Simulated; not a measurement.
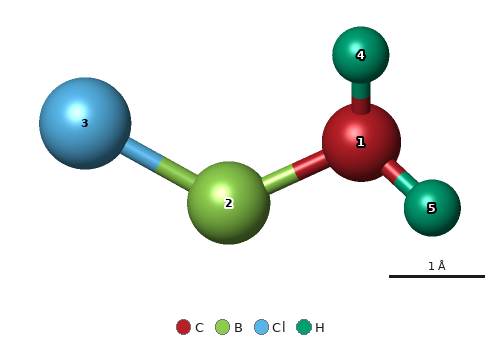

**Figure 1.** The starting structure (ball-and-stick view, seen at an oblique angle; atoms are numbered from 1 in the order of the input). Bond lengths as drawn: B–C 1.54 Å, B–Cl 1.73 Å and C–H 1.09 Å.

# Geometry relaxation of CH2BCl

CH2BCl, computed with wB97X-V/def2-SVP, RKS.

Figures and captions count atoms from 1; the log counts them from 0 in places.

Input file
```yaml
crystal:
  periodic: [false, false, false]
  atoms:
    - {symbol: C, position_ang: [-0.289900, 0.325200, -0.312400]}
    - {symbol: B, position_ang: [0.195300, -1.059500, 0.167700]}
    - {symbol: Cl, position_ang: [1.467800, -1.355700, 1.297800]}
    - {symbol: H, position_ang: [0.494200, 1.088800, -0.289700]}
    - {symbol: H, position_ang: [-0.752000, 0.295400, -1.300400]}
basis:
  gaussian: {orbitals: def2-SVP}
hamiltonian: {xc: {name: wB97X-V}}
relax: {}
```

Hardware: 1 thread of Arm Neoverse V1, 24 GiB of memory available, shared host.

Command:
```bash
dft run molecule.yaml --threads 1 --pin off --max-ram 3480MiB --events-out events.jsonl --progress --plain --runs-dir runs
```

Output
```
The last accepted step is kept in runs//last_step.txt (removed where the run ends without a failure and the disk answers)
Functional definition: wB97X-V
  name "wB97X-V"
  parameter omega = 0.3/bohr
  parameter cx = 0.167
  parameter cx1 = 0.603
  parameter cx2 = 1.194
  parameter css0 = 0.556
  parameter css1 = -0.257
  parameter cos0 = 1.219
  parameter cos1 = -1.850
  parameter b = 6.0
  parameter c = 0.01
  exchange = spin_sum(e_x_unif_sr(omega)*poly(b97_u_x, 1 - cx, cx1, cx2)) + cx*exact_x_sr(omega) + exact_x_lr(omega)
  correlation = spin_sum(e_c_pw_same_spin*poly(b97_u_same, css0, css1))
      + integral(e_c_pw_opposite_spin*poly(b97_u_opposite, cos0, cos1)) + vv10(b, c)
610 factors; integrals over basis functions are off by at most 3.4e-4 eV
185 factors; integrals over basis functions are off by at most 4.8e-7 eV
mean field evaluation 1: about -14253.9059 eV, gradient 3.8e1 eV
mean field evaluation 2: about -14252.5369 eV, gradient 4.5e1 eV
mean field evaluation 4: about -14258.3215 eV, gradient 1.2e0 eV
mean field evaluation 8: about -14258.3341 eV, gradient 7.6e-2 eV
mean field evaluation 16: about -14258.3343 eV, gradient 2.6e-4 eV
mean field -14258.33432403 eV, -523.9841217618 hartree, gradient 7.9e-5 eV, S^2 0.000000; 0 other end points of the search recorded, 0 dependent functions left out
the calculation of the forces begins
reference -14258.33432278 eV, -523.9841217159 hartree; 15, 15 occupied and 41, 41 virtual orbitals, 610 factors
relax step   1: F+E_penalty+E_count = -14258.33432403 eV  Δ(F+E_penalty+E_count) = +0.000e0 eV  max|allowed force component| = 5.883e0 eV/Å  Δτ_max = 0.0000 Å  (29 SCF iters, accepted)
these checks for a lower state are left out or cut short: starts, cluster_reference, orbital_swaps, neighbouring_geometries, increment
610 factors; integrals over basis functions are off by at most 3.3e-4 eV
185 factors; integrals over basis functions are off by at most 4.8e-7 eV
mean field -14259.46966470 eV, -524.0258447619 hartree, gradient 1.2e-5 eV, S^2 0.000000; 0 other end points of the search recorded, 0 dependent functions left out
the calculation of the forces begins
reference -14259.46966346 eV, -524.0258447163 hartree; 15, 15 occupied and 41, 41 virtual orbitals, 610 factors
relax step   2: F+E_penalty+E_count = -14259.46966470 eV  Δ(F+E_penalty+E_count) = -1.135e0 eV  max|allowed force component| = 3.038e0 eV/Å  Δτ_max = 0.1941 Å  (39 SCF iters, accepted)
these checks for a lower state are left out or cut short: starts, cluster_reference, orbital_swaps, neighbouring_geometries, increment
610 factors; integrals over basis functions are off by at most 3.6e-4 eV
185 factors; integrals over basis functions are off by at most 5.1e-7 eV
mean field evaluation 32: about -14259.9336 eV, gradient 1.0e-5 eV
mean field -14259.93358937 eV, -524.0428936791 hartree, gradient 1.1e-5 eV, S^2 0.000000; 0 other end points of the search recorded, 0 dependent functions left out
the calculation of the forces begins
reference -14259.93358811 eV, -524.0428936329 hartree; 15, 15 occupied and 41, 41 virtual orbitals, 610 factors
relax step   3: F+E_penalty+E_count = -14259.93358937 eV  Δ(F+E_penalty+E_count) = -4.639e-1 eV  max|allowed force component| = 1.644e0 eV/Å  Δτ_max = 0.1994 Å  (32 SCF iters, accepted)
these checks for a lower state are left out or cut short: starts, cluster_reference, orbital_swaps, neighbouring_geometries, increment
610 factors; integrals over basis functions are off by at most 3.9e-4 eV
185 factors; integrals over basis functions are off by at most 4.9e-7 eV
mean field -14260.17453224 eV, -524.0517481662 hartree, gradient 1.2e-5 eV, S^2 0.000000; 0 other end points of the search recorded, 0 dependent functions left out
the calculation of the forces begins
reference -14260.17453100 eV, -524.0517481207 hartree; 15, 15 occupied and 41, 41 virtual orbitals, 610 factors
relax step   4: F+E_penalty+E_count = -14260.17453224 eV  Δ(F+E_penalty+E_count) = -2.409e-1 eV  max|allowed force component| = 6.946e-1 eV/Å  Δτ_max = 0.1999 Å  (35 SCF iters, accepted)
these checks for a lower state are left out or cut short: starts, cluster_reference, orbital_swaps, neighbouring_geometries, increment
610 factors; integrals over basis functions are off by at most 4.0e-4 eV
185 factors; integrals over basis functions are off by at most 4.8e-7 eV
mean field -14260.20045886 eV, -524.0527009522 hartree, gradient 1.2e-5 eV, S^2 0.000000; 0 other end points of the search recorded, 0 dependent functions left out
the calculation of the forces begins
reference -14260.20045763 eV, -524.0527009067 hartree; 15, 15 occupied and 41, 41 virtual orbitals, 610 factors
relax step   5: F+E_penalty+E_count = -14260.20045886 eV  Δ(F+E_penalty+E_count) = -2.593e-2 eV  max|allowed force component| = 9.495e-2 eV/Å  Δτ_max = 0.0908 Å  (30 SCF iters, accepted)
these checks for a lower state are left out or cut short: starts, cluster_reference, orbital_swaps, neighbouring_geometries, increment
610 factors; integrals over basis functions are off by at most 4.0e-4 eV
185 factors; integrals over basis functions are off by at most 4.8e-7 eV
mean field -14260.20110807 eV, -524.0527248102 hartree, gradient 1.0e-5 eV, S^2 0.000000; 0 other end points of the search recorded, 0 dependent functions left out
the calculation of the forces begins
reference -14260.20110684 eV, -524.0527247647 hartree; 15, 15 occupied and 41, 41 virtual orbitals, 610 factors
relax step   6: F+E_penalty+E_count = -14260.20110807 eV  Δ(F+E_penalty+E_count) = -6.492e-4 eV  max|allowed force component| = 2.353e-2 eV/Å  Δτ_max = 0.0076 Å  (31 SCF iters, accepted)
these checks for a lower state are left out or cut short: starts, cluster_reference, orbital_swaps, neighbouring_geometries, increment
610 factors; integrals over basis functions are off by at most 4.0e-4 eV
185 factors; integrals over basis functions are off by at most 4.8e-7 eV
mean field -14260.20112051 eV, -524.0527252671 hartree, gradient 1.2e-5 eV, S^2 0.000000; 0 other end points of the search recorded, 0 dependent functions left out
the calculation of the forces begins
reference -14260.20111927 eV, -524.0527252217 hartree; 15, 15 occupied and 41, 41 virtual orbitals, 610 factors
relax step   7: F+E_penalty+E_count = -14260.20112051 eV  Δ(F+E_penalty+E_count) = -1.243e-5 eV  max|allowed force component| = 2.826e-2 eV/Å  Δτ_max = 0.0024 Å  (25 SCF iters, accepted)
these checks for a lower state are left out or cut short: starts, cluster_reference, orbital_swaps, neighbouring_geometries, increment
610 factors; integrals over basis functions are off by at most 4.0e-4 eV
185 factors; integrals over basis functions are off by at most 4.8e-7 eV
mean field evaluation 64: about -14260.2011 eV, gradient 4.3e-5 eV
mean field -14260.20114426 eV, -524.0527261401 hartree, gradient 7.0e-5 eV, S^2 0.000000; 0 other end points of the search recorded, 0 dependent functions left out
the calculation of the forces begins
reference -14260.20114303 eV, -524.0527260947 hartree; 15, 15 occupied and 41, 41 virtual orbitals, 610 factors
relax step   8: F+E_penalty+E_count = -14260.20114426 eV  Δ(F+E_penalty+E_count) = -2.376e-5 eV  max|allowed force component| = 5.229e-4 eV/Å  Δτ_max = 0.0015 Å  (21 SCF iters, accepted)
```

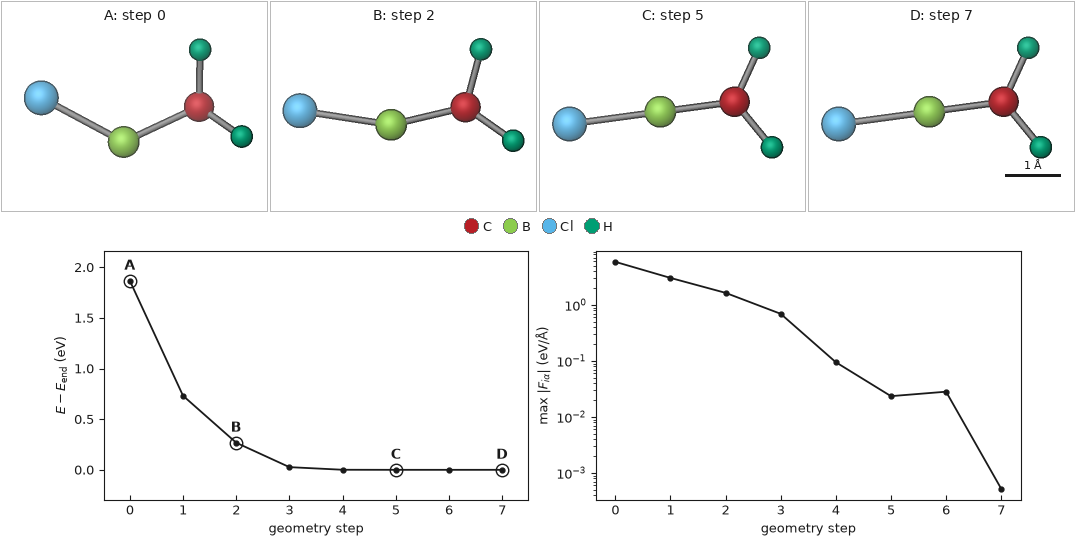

**Figure 2.** Frames of the relaxation (ball-and-stick view, seen on its broad side) above the curves, on which the letters mark them (the first geometry is step 0 here and step 1 in the log).

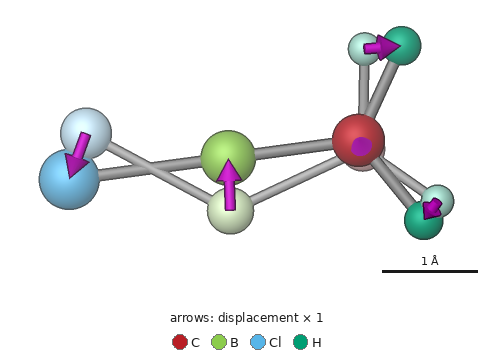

**Figure 3.** Start (faint) and end (solid) with the displacements as pink arrows, at true length (ball-and-stick view, seen on its broad side). The two geometries are laid on each other by the best rigid fit. B2 moves most after the best rigid fit: 0.56 Å. By element the largest moves are B 0.56 Å, Cl 0.52 Å, H 0.40 Å, C 0.28 Å. Among the contacts that change: C1–B2 1.544 → 1.386 Å, B2–Cl3 1.727 → 1.694 Å. Among the angles that change: C1–B2–Cl3 126.1° → 180.0°, B2–C1–H4 113.2° → 121.8°, H4–C1–H5 109.9° → 116.3°. After 7 geometry steps the energy has fallen by 1.867 eV. The largest force component goes from 5.9 to 0.00052 eV/Å. (Atoms are counted from 1 in the order of the input.)

```
610 factors; integrals over basis functions are off by at most 4.0e-4 eV
185 factors; integrals over basis functions are off by at most 4.8e-7 eV
mean field -14260.20114426 eV, -524.0527261401 hartree, gradient 7.0e-5 eV, S^2 0.000000; 1 other end points of the search recorded, 0 dependent functions left out
the calculation of the forces begins
reference -14260.20114303 eV, -524.0527260947 hartree; 15, 15 occupied and 41, 41 virtual orbitals, 610 factors
Total energy: -14260.20114303 eV, -524.0527260947 hartree
Atom 0 at    -0.058456     0.317679    -0.473070 Å, force    -0.000048    -0.000130     0.000172 eV/Å
Atom 1 at     0.530781    -0.643119     0.334171 Å, force    -0.000142     0.000523    -0.000210 eV/Å
Atom 2 at     1.251169    -1.817139     1.320990 Å, force     0.000067    -0.000439     0.000124 eV/Å
Atom 3 at     0.285919     1.357192    -0.479417 Å, force    -0.000239    -0.000030    -0.000294 eV/Å
Atom 4 at    -0.894012     0.079586    -1.139674 Å, force     0.000362     0.000076     0.000209 eV/Å
Dipole moment:     0.060494    -0.098623     0.082896 e Å
```

Trajectory as extended XYZ (Å, eV, eV/Å), 8 frames, from step=1 to step=8
```
5
Properties=species:S:1:pos:R:3:forces:R:3 step=1 energy=-14258.33432
C    -0.2899    0.3252   -0.3124    0.3566  -4.8317  -0.6793
B     0.1953   -1.0595    0.1677    0.9893   5.8831   0.1931
Cl    1.4678   -1.3557    1.2978   -0.6795  -1.3943  -0.0152
H     0.4942    1.0888   -0.2897    0.3576  -0.1360   0.4538
H    -0.7520    0.2954   -1.3004   -1.0240   0.4788   0.0477
5
Properties=species:S:1:pos:R:3:forces:R:3 step=2 energy=-14259.46967
C    -0.2680    0.2879   -0.3841    0.7140  -2.7969  -0.7318
B     0.3275   -0.9174    0.1726    0.6019   3.0382   0.7990
Cl    1.4495   -1.4866    1.3841   -0.9871  -0.4566  -0.8525
H     0.4770    1.0970   -0.2996   -0.1081   0.0281   0.1829
H    -0.8705    0.3133   -1.3100   -0.2208   0.1872   0.6023
5
Properties=species:S:1:pos:R:3:forces:R:3 step=3 energy=-14259.93359
C    -0.1659    0.2579   -0.4293    0.2786  -0.6333  -0.6455
B     0.4186   -0.8406    0.2365    0.3624   1.6442   0.4048
Cl    1.3912   -1.6400    1.4031   -0.5103  -0.2396  -0.4995
H     0.3669    1.2312   -0.3976    0.0376  -0.4345   0.4171
H    -0.8954    0.2857   -1.2497   -0.1682  -0.3369   0.3231
5
Properties=species:S:1:pos:R:3:forces:R:3 step=4 energy=-14260.17453
C    -0.0774    0.2829   -0.4898    0.4341  -0.2653   0.4858
B     0.5258   -0.6924    0.3174   -0.4088   0.6946  -0.4661
Cl    1.2913   -1.7824    1.3628   -0.0025  -0.0627  -0.0372
H     0.2900    1.3166   -0.4530    0.1589  -0.0424   0.1180
H    -0.9143    0.1696   -1.1743   -0.1817  -0.3242  -0.1006
5
Properties=species:S:1:pos:R:3:forces:R:3 step=5 energy=-14260.20046
C    -0.0627    0.3162   -0.4726   -0.0116   0.0330  -0.0515
B     0.5297   -0.6461    0.3314    0.0394  -0.0683   0.0755
Cl    1.2565   -1.8163    1.3266   -0.0624   0.0949  -0.0896
H     0.2902    1.3554   -0.4771   -0.0299  -0.0717   0.0037
H    -0.8983    0.0850   -1.1453    0.0645   0.0122   0.0619
5
Properties=species:S:1:pos:R:3:forces:R:3 step=6 energy=-14260.20111
C    -0.0588    0.3175   -0.4735    0.0114  -0.0106   0.0131
B     0.5317   -0.6429    0.3343   -0.0075  -0.0061  -0.0020
Cl    1.2516   -1.8180    1.3220   -0.0111   0.0235  -0.0183
H     0.2858    1.3571   -0.4795   -0.0009  -0.0040  -0.0001
H    -0.8948    0.0805   -1.1403    0.0080  -0.0027   0.0074
5
Properties=species:S:1:pos:R:3:forces:R:3 step=7 energy=-14260.20112
C    -0.0584    0.3173   -0.4728   -0.0245   0.0228  -0.0283
B     0.5296   -0.6438    0.3337    0.0232  -0.0199   0.0251
Cl    1.2519   -1.8162    1.3211   -0.0027  -0.0027  -0.0009
H     0.2864    1.3566   -0.4790    0.0012  -0.0007   0.0016
H    -0.8940    0.0803   -1.1400    0.0028   0.0005   0.0025
5
Properties=species:S:1:pos:R:3:forces:R:3 step=8 energy=-14260.20114
C    -0.0585    0.3177   -0.4731    0.0000  -0.0001   0.0002
B     0.5308   -0.6431    0.3342   -0.0001   0.0005  -0.0002
Cl    1.2512   -1.8171    1.3210    0.0001  -0.0004   0.0001
H     0.2859    1.3572   -0.4794   -0.0002   0.0000  -0.0003
H    -0.8940    0.0796   -1.1397    0.0004   0.0001   0.0002
```

Results in brief

- outcome: converged
- total energy: −524.052726 hartree
- basis functions: 56
- largest force: 0.001 eV/Å
- SCF solution under orbital rotations: stable
- dipole moment: 0.68 D
- wall time: 39 s
- peak memory: 0.15 GiB
